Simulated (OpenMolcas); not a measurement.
**One shape, several levels: AlH2S (SMILES [AlH][SH])**

Wanted: a comparison of 6 runs (ROHF/STO-3G, UHF/STO-3G, U-r2SCAN/STO-3G, UM06-2X/STO-3G, UPBE0/STO-3G, ROMP2/STO-3G) of AlH2S. 

The results are computed with OpenMolcas 26.06.

**1. The system as given**

AlH2S: 4 atoms, total charge 0, spin state doublet. SMILES: `[AlH][SH]`. The S2–H4 distance was set to 1.661 Å, away from the relaxed value.

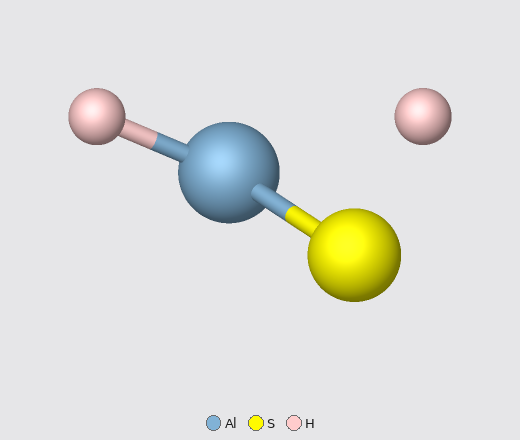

The structure, seen from a chosen angle (aluminium light blue, sulfur yellow, hydrogen pink).

**2. A single-point energy at ROHF/STO-3G (run 1)**

Input file step1.input:

```
* AlH2S Hartree-Fock
&GATEWAY
BASLIB=$CurrDir
COORD
4
angstrom
Al       0.294939      -1.170029      -0.178214
S        1.203579       0.845561      -0.000184
H       -0.506321      -1.739729       1.049526
H       -0.168730       1.607180      -0.544510
BASIS=STO-3G
GROUP=NoSym
&SEWARD
&SCF
UHF
SPIN=2
SCRAMBLE=0.25
PRORBITALS=1 1
&RASSCF
FILEORB=$Project.UnaOrb
SPIN=2
NACTEL=1 0 0
INACTIVE=15
RAS2=1
OUTORBITALS=Canonical
ORBLISTING=Nothing
```

The basis set STO-3G is read from a file made from the Basis Set Exchange's data (not shown).

Started as:

```sh
export MOLCAS_MEM=1860
pymolcas step1.input > step1.log
```

Standard output:

```text
--- Start Module: gateway ---
[...]
--- Stop Module: gateway /rc=_RC_ALL_IS_WELL_ ---
[...]
      Basis functions           20
[...]
--- Start Module: scf ---
[...]
       Convergence after  19 Iterations
[...]
::    Total SCF energy                               -633.2525025138
[...]
      Total spin, S                                     0.5049106475
[...]
--- Stop Module: scf /rc=_RC_ALL_IS_WELL_ ---
--- Start Module: rasscf ---
[...]
      Number of active orbitals                  1
[...]
      Spin quantum number                      0.5
[...]
      Active orbitals                            1
[...]
      Number of CSFs                             1
[...]
      Number of root(s) required                 1
[...]
      Convergence after  9 iterations
[...]
      printout of CI-coefficients larger than  0.05 for root  1
      energy=    -633.251064
      conf/sym  1     Coeff  Weight
             1  u   1.00000 1.00000
      Natural orbitals and occupation numbers for root  1
      sym 1:   1.000000
      ************************************************************************************************************************
      *                                                    Final results                                                     *
[...]
::    RASSCF root number  1 Total energy:   -633.25106383
[...]
      Total electronic charge=   31.000000
      Total            charge=   -0.000000
[...]
      Dipole Moment (debye):
      Origin of the operator (angstrom)=    0.7505   -0.0766   -0.0706
                   X= -5.9033E-01               Y= -2.3437E+00               Z= -1.4221E+00           Total=  2.8043E+00
      Quadrupole Moment (debye*angstrom):
[...]
--- Stop Module: rasscf /rc=_RC_ALL_IS_WELL_ ---
[...]
```

Wall time 2.6 s (1 thread of Arm Neoverse V1, shared host); peak memory 0.37 GiB.

**3. A single-point energy at UHF/STO-3G (run 2)**

Input file run.inp:

```
* AlH2S Hartree-Fock

&GATEWAY
  BasLib=$CurrDir
  Coord
  4
  angstrom
  Al       0.294939      -1.170029      -0.178214
  S        1.203579       0.845561      -0.000184
  H       -0.506321      -1.739729       1.049526
  H       -0.168730       1.607180      -0.544510
  Basis=STO-3G
  Group=NoSym

&SEWARD

&SCF
  UHF
  Spin=2
  Thresholds=1e-10 1e-07 1e-07 1e-05
  PrOrbitals=1 1
```

The basis set STO-3G is read from a file made from the Basis Set Exchange's data (not shown).

Started as:

```sh
export MOLCAS_MEM=1860
pymolcas run.inp > run.log
```

Standard output:

```text
--- Start Module: gateway ---
[...]
--- Stop Module: gateway /rc=_RC_ALL_IS_WELL_ ---
--- Start Module: seward ---
[...]
      Basis functions           20
--- Stop Module: seward /rc=_RC_ALL_IS_WELL_ ---
--- Start Module: scf ---
[...]
       Convergence after  21 Iterations
[...]
::    Total SCF energy                               -633.2525025139
[...]
      Total spin, S                                     0.5049109462
[...]
      Total electronic charge=   31.000000
      Total            charge=   -0.000000
[...]
      Dipole Moment (debye):
      Origin of the operator (angstrom)=    0.7505   -0.0766   -0.0706
                   X= -5.8997E-01               Y= -2.3205E+00               Z= -1.3975E+00           Total=  2.7723E+00
      Quadrupole Moment (debye*angstrom):
[...]
--- Stop Module: scf /rc=_RC_ALL_IS_WELL_ ---
[...]
```

Wall time 2 s (1 thread of Arm Neoverse V1, shared host); peak memory 0.37 GiB.

**4. A single-point energy at U-r2SCAN/STO-3G (run 3)**

Input file run.input:

```
>>> EXPORT MOLCAS_PRINT=2

&GATEWAY
  BasLib=$CurrDir
  Coord
  4
  angstrom
  Al       0.294939      -1.170029      -0.178214
  S        1.203579       0.845561      -0.000184
  H       -0.506321      -1.739729       1.049526
  H       -0.168730       1.607180      -0.544510
  Basis=STO-3G
  Group=NoSym

&SEWARD
  GridInput
  Grid=UltraFine
  End of Grid

&SCF
  UHF
  Spin=2
  KSDFT=2
  1.0 MGGA_X_R2SCAN
  1.0 MGGA_C_R2SCAN
  Thresholds=1e-10 1e-07 1e-07 1e-05
  PrOrbitals=1 1
```

The basis set STO-3G is read from a file made from the Basis Set Exchange's data (not shown).

Started as:

```sh
export MOLCAS_MEM=1860
pymolcas run.input > run.log
```

Standard output:

```text
--- Start Module: gateway ---
[...]
--- Stop Module: gateway /rc=_RC_ALL_IS_WELL_ ---
--- Start Module: seward ---
[...]
      Basis functions           20
--- Stop Module: seward /rc=_RC_ALL_IS_WELL_ ---
--- Start Module: scf ---
[...]
       Convergence after  17 Iterations
[...]
::    Total KS-DFT energy                            -634.3358053212
[...]
      Total spin, S                                     0.5014639838
[...]
      Total electronic charge=   31.000000
      Total            charge=   -0.000000
[...]
      Dipole Moment (debye):
      Origin of the operator (angstrom)=    0.7505   -0.0766   -0.0706
                   X= -5.3919E-01               Y= -1.5937E+00               Z= -1.1887E+00           Total=  2.0600E+00
      Quadrupole Moment (debye*angstrom):
[...]
--- Stop Module: scf /rc=_RC_ALL_IS_WELL_ ---
[...]
```

Run time: 9 s. Hardware: 1 thread of Arm Neoverse V1, shared host; peak memory 0.37 GiB.

Runs 4 to 5 aren't shown in full; the table further down has their settings and results.

**5. A single-point energy at ROMP2/STO-3G (run 6)**

Input file run.input:

```
>>> EXPORT MOLCAS_PRINT=2

&GATEWAY
 BasLib=$CurrDir
 Coord
 4
 angstrom
 Al       0.294939      -1.170029      -0.178214
 S        1.203579       0.845561      -0.000184
 H       -0.506321      -1.739729       1.049526
 H       -0.168730       1.607180      -0.544510
 Basis=STO-3G
 Group=NoSym

&SEWARD

&SCF
 UHF
 Spin=2
 Thresholds=1e-10 1e-07 1e-07 1e-05
 PrOrbitals=1 1

&RASSCF
 FileOrb=$Project.UnaOrb
 Spin=2
 Nactel=1 0 0
 Inactive=15
 Ras2=1
 OutOrbitals=Canonical
 OrbListing=Nothing

&CASPT2
 IPEA=0.0
 Frozen=10
```

The basis set STO-3G is read from a file made from the Basis Set Exchange's data (not shown).

Started as:

```sh
export MOLCAS_MEM=1860
pymolcas run.input > run.log
```

Standard output:

```text
--- Start Module: gateway ---
[...]
--- Stop Module: gateway /rc=_RC_ALL_IS_WELL_ ---
[...]
      Basis functions           20
[...]
       Convergence after  21 Iterations
[...]
::    Total SCF energy                               -633.2525025139
[...]
      Total spin, S                                     0.5049109462
[...]
--- Start Module: rasscf ---
[...]
      Number of active orbitals                  1
[...]
      Spin quantum number                      0.5
[...]
      Active orbitals                            1
[...]
      Number of CSFs                             1
[...]
      Number of root(s) required                 1
[...]
      Convergence after  8 iterations
[...]
      printout of CI-coefficients larger than  0.05 for root  1
      energy=    -633.251064
      conf/sym  1     Coeff  Weight
             1  u   1.00000 1.00000
      Natural orbitals and occupation numbers for root  1
      sym 1:   1.000000
      ************************************************************************************************************************
      *                                                    Final results                                                     *
[...]
::    RASSCF root number  1 Total energy:   -633.25106383
[...]
      Total electronic charge=   31.000000
      Total            charge=   -0.000000
[...]
      Dipole Moment (debye):
      Origin of the operator (angstrom)=    0.7505   -0.0766   -0.0706
                   X= -5.9030E-01               Y= -2.3437E+00               Z= -1.4222E+00           Total=  2.8043E+00
      Quadrupole Moment (debye*angstrom):
[...]
--- Stop Module: rasscf /rc=_RC_ALL_IS_WELL_ ---
--- Start Module: caspt2 ---
[...]
 ###    WARNING: User changed nr of frozen orbitals.                         ###
 ###############################################################################
[...]
      E2 (Variational):          -0.0535799825
      Total energy:            -633.3046438149
[...]
      Reference weight:           0.96478
[...]
::    CASPT2 Root  1     Total energy:   -633.30464381
[...]
--- Stop Module: caspt2 /rc=_RC_ALL_IS_WELL_ ---
[...]
```

Run time: 2.7 s. Hardware: 1 thread of Arm Neoverse V1, shared host; peak memory 0.37 GiB.

**6. All runs side by side**

| run | level | scramble | SCF convergence threshold | integration grid | energy (Eh) | dipole moment (D) | wall time |
| --- | --- | --- | --- | --- | --- | --- | --- |
| 1 | ROHF/STO-3G | 0.25 | – | – | -633.251064 | 2.80 | 2.6 s |
| 2 | UHF/STO-3G | – | 1e-10 | – | -633.252503 | 2.77 | 2 s |
| 3 | U-r2SCAN/STO-3G | – | 1e-10 | UltraFine | -634.335805 | 2.06 | 9 s |
| 4 | UM06-2X/STO-3G | – | 1e-10 | UltraFine | -634.401204 | 2.37 | 8.7 s |
| 5 | UPBE0/STO-3G | – | 1e-10 | UltraFine | -634.135373 | 2.11 | 6.6 s |
| 6 | ROMP2/STO-3G | – | 1e-10 | – | -633.304644 | – | 2.7 s |

**7. Results**

| quantity | value |
| --- | --- |
| run 6: total energy | -633.30464 Eh |

**Reading.** Among the runs that give it from their own density at one geometry, the dipole moment runs from 2.06 D (U-r2SCAN/STO-3G) to 2.80 D (ROHF/STO-3G). Totals of different functionals can't be ranked against each other. In runs 1, 2, 3, 4, 5, 6 the basis is minimal, so dipoles, gaps and forces are rough. All runs together took 32 s, the longest 9 s.
